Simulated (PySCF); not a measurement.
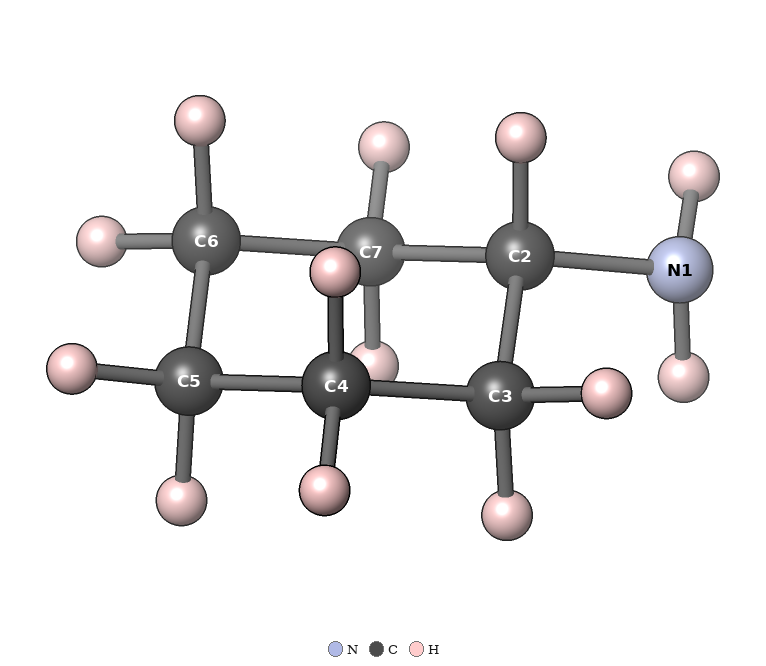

Depth is shown by fading: the farther an atom, the more it takes the colour of the background. The geometry was computed by an optimisation with PBE0-D3(BJ)/def2-SVP. No frequency run is at hand to confirm it as a minimum.

Q: What is the conformation of the ring C2–C3–C4–C5–C6–C7?

A: It is a chair (Cremer–Pople θ = 0°, folded into 0 to 90°). The Cremer–Pople amplitude Q is 0.56 Å.

Q: Give the torsion angles round the ring, beginning with the bond from its second to its third atom.

A: 55°, −55°, 55°, −55°, 54°, −54°.

Q: Are the substituents other than hydrogen axial or equatorial?

A: N1 on C2 is equatorial.

Time and hardware: the PBE0-D3(BJ)/def2-SVP geometry optimisation behind this (20 atoms in its input) needed 46 s (wall time) on one thread (processor not recorded).
